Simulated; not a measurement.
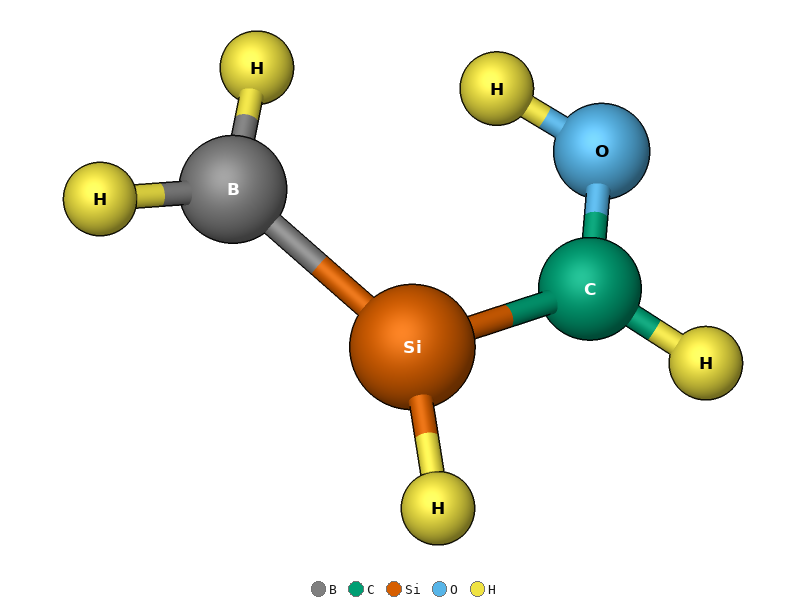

Source: calculation with the program.

The picture shows a molecular structure as a ball-and-stick model. Every bond is drawn as one stick, whatever its order.

Question: Give the formula.

Answer: CH₅BOSi, 9 atoms: 1 carbon, 5 hydrogen, 1 boron, 1 oxygen and 1 silicon.

Question: Count the bonded pairs by element.

Answer: 2 B–H, 1 C–Si, 1 O–H, 1 Si–H, 1 B–Si, 1 C–H, 1 C–O. Sticks follow a distance rule.

Question: How many atoms are distinct by symmetry?

Answer: 9: 1 B, 1 C, 1 Si, 1 O, 1 H, 1 H, 1 H, 1 H, 1 H.

Question: Give the symmetry (Schoenflies symbol).

Answer: Cs.

The run behind this (9 atoms in its input) took 49 s on 2 threads of Arm Neoverse V1. The host was shared with other jobs. The program was a development build.
